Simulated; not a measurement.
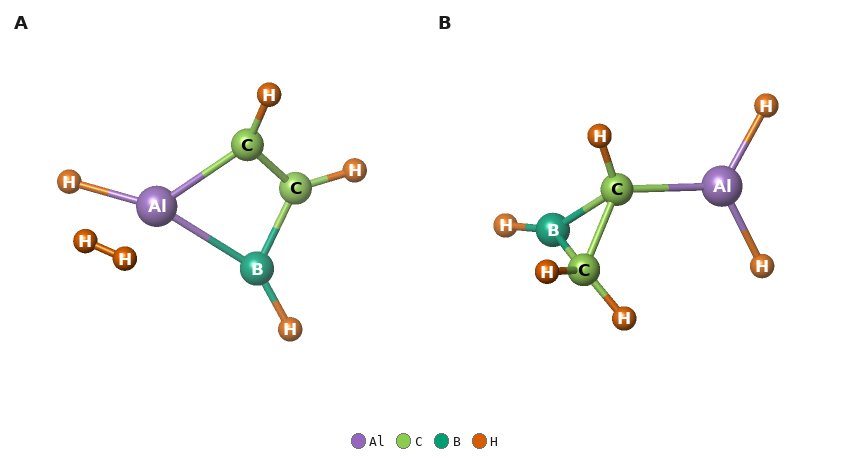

2 stationary structures of one formula. Geometries: PBE0-D4/def2-TZVP. Electronic energies: RHF-CCSD(T) (frozen core)/def2-TZVPP, without zero-point energy. No frequency run is at hand to confirm each as a minimum. Each is one conformer, not always the lowest.

Question: Which is lowest in energy, and by how much?

Answer: B is lowest; A lies 1.056 eV above it.

Give E(B) − E(A) in eV at these levels too: PBE0-D4/def2-TZVP; B3LYP-D4/def2-TZVPP; ωB97M-V/def2-TZVPP; PBE-D4/def2-TZVPP; PBE0-D4/def2-TZVPP; r2SCAN-D4/def2-TZVPP; RHF-CCSD(T) (frozen core)/def2-TZVPP.

```tsv
level	E(B) − E(A) (eV)
PBE0-D4/def2-TZVP	−1.191
B3LYP-D4/def2-TZVPP	−1.110
ωB97M-V/def2-TZVPP	−1.175
PBE-D4/def2-TZVPP	−1.077
PBE0-D4/def2-TZVPP	−1.194
r2SCAN-D4/def2-TZVPP	−1.184
RHF-CCSD(T) (frozen core)/def2-TZVPP	−1.056
```

Timing: 14 timed runs behind this (inputs of 10 atoms) took 1.1 to 24 s of wall time each (median 1.9 s), on 2 threads of AMD EPYC 9R45. The hosts were shared, and the program was a development build.
